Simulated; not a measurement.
# 1T-PdS₂ bilayer from above and from the side

1T-PdS₂ bilayer; a = 3.541 Å in the plane. Cell and atoms were relaxed with PBE with D3(BJ) dispersion.

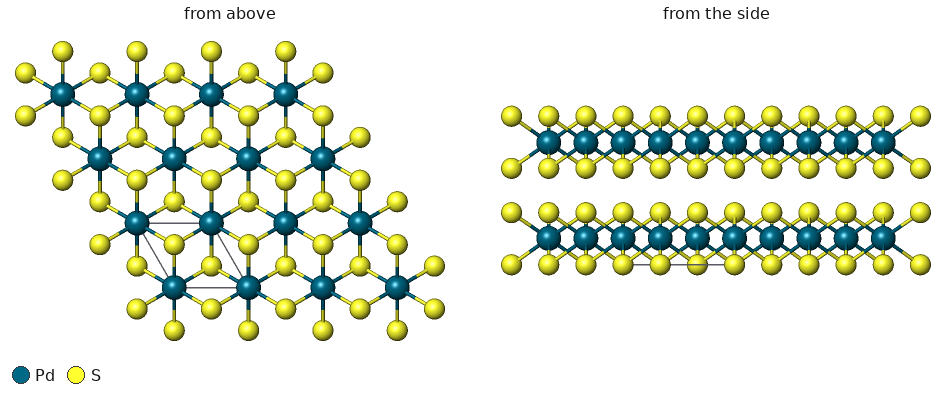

Two layers lie on one another. The gap between them, from the highest nuclei of one to the lowest of the next, measures 2.11 Å, and no bonds cross it. The closest atoms on its two sides are 2.94 Å apart. Around each Pd lie six S, at the corners of an octahedron, 2.38–2.40 Å away. Seen from above, the upper and lower neighbours of Pd show at different places, turned by about 60°, which tells the octahedron from a prism.

Cost of the run (cell relaxation, PBE-D3(BJ), PdS2, 6 atoms, k-mesh 12×12×1, cutoff 420 eV): 56 s of wall time on 4 threads of Arm Neoverse V1, shared host.
